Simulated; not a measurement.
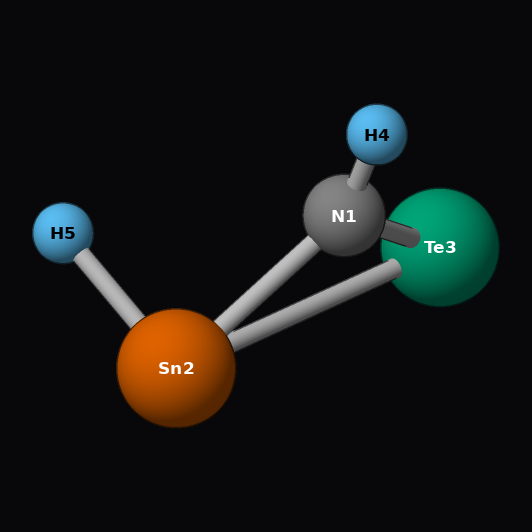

The questions are on Mulliken charges. State: charge +1, singlet. The computed structure is the end point of a PBE0-D4/def2-TZVP optimisation. No frequency run is at hand to confirm it as a minimum. Properties computed with RKS PBE0-D4/def2-TZVP, core potentials on Sn, Te.

Give the Mulliken charges atom by atom.

```
atom  value (e)
  N1      −0.55
 Sn2       0.66
 Te3       0.59
  H4       0.30
  H5       0.00
```

Mulliken values depend strongly on the basis set and can even reverse the polarity of a bond.

Timing: the PBE0-D4/def2-TZVP relaxation behind this (5 atoms in its input) took 77 s (wall time) on 2 threads of Arm Neoverse V2. The host was shared, so the time is rough. The program was a development build.
